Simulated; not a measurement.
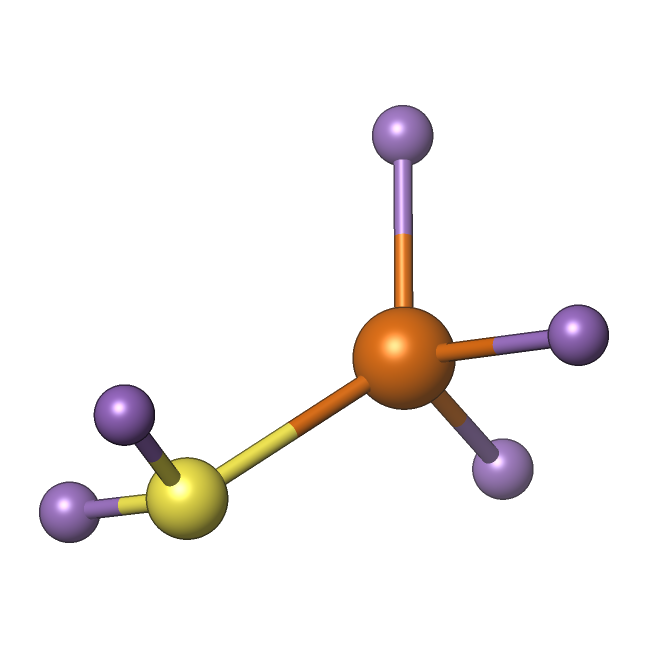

The picture shows a molecular structure as a ball-and-stick model. Every bond is drawn as one stick, whatever its order. Colours: carbon yellow, germanium orange, hydrogen purple.

Charge −1, singlet. The computed structure is the end point of a PBE-D4/def2-SVPD optimisation. No frequency run is at hand to confirm it as a minimum.

Question: What is the molecular formula?

Answer: CH5Ge(-), 7 atoms: 1 carbon, 5 hydrogen and 1 germanium.

Question: How many bonds of each kind are drawn?

Answer: 3 Ge–H, 2 C–H, 1 C–Ge. Sticks follow a distance rule.

Question: How many sets of symmetry-equivalent atoms are there?

Answer: 5: 1 C, 1 Ge, 2 H, 2 H, 1 H.

Question: What is the point group of this geometry?

Answer: Cs.

Run time: the calculation behind this (7 atoms in its input) took 12 s of wall time on 2 threads of Arm Neoverse V1. The host was shared with other jobs. The program was a development build.
